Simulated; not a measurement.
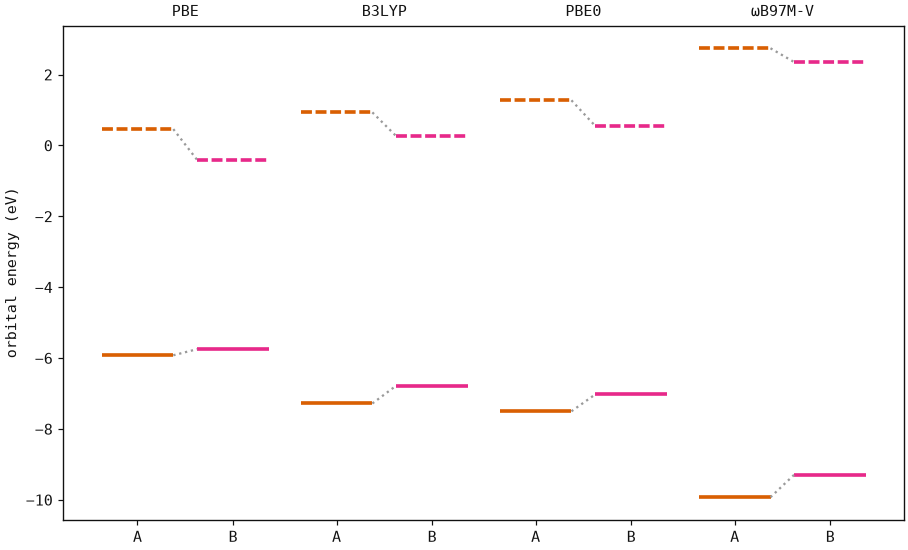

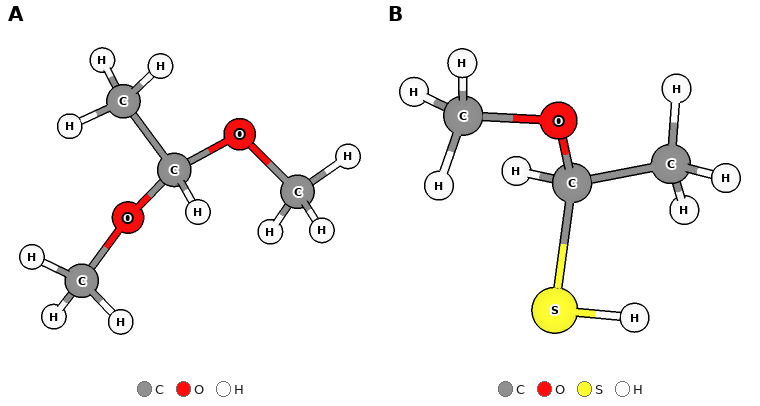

One change: A, C₄H₁₀O₂ (SMILES COC(C)OC), becomes B, C₃H₈OS (SMILES CO[C@@H](C)S). CH₃O (bound through O) on C is replaced by SH. HOMO (solid) and LUMO (dashed) computed in def2-TZVPP at PBE0-D4/def2-TZVP geometries, both minima by their frequencies, gas phase. Empty levels above zero depend strongly on the basis.

### What does the change do to HOMO and LUMO?

PBE: the HOMO rises by 0.17 eV, the LUMO falls by 0.87 eV, and the separation goes from 6.38 to 5.34 eV. B3LYP: the HOMO rises by 0.50 eV, the LUMO falls by 0.67 eV, and the separation goes from 8.22 to 7.04 eV. PBE0: the HOMO rises by 0.48 eV, the LUMO falls by 0.73 eV, and the separation goes from 8.78 to 7.57 eV. ωB97M-V: the HOMO rises by 0.64 eV, the LUMO falls by 0.39 eV, and the separation goes from 12.67 to 11.64 eV.

### Do the functionals agree on the effect?

They agree on the direction for both levels; the HOMO shift lies between 0.17 and 0.64 eV and the LUMO shift between −0.87 and −0.39 eV, while the separations themselves differ by up to 6.3 eV between functionals.

Note: one conformer of each flexible molecule.
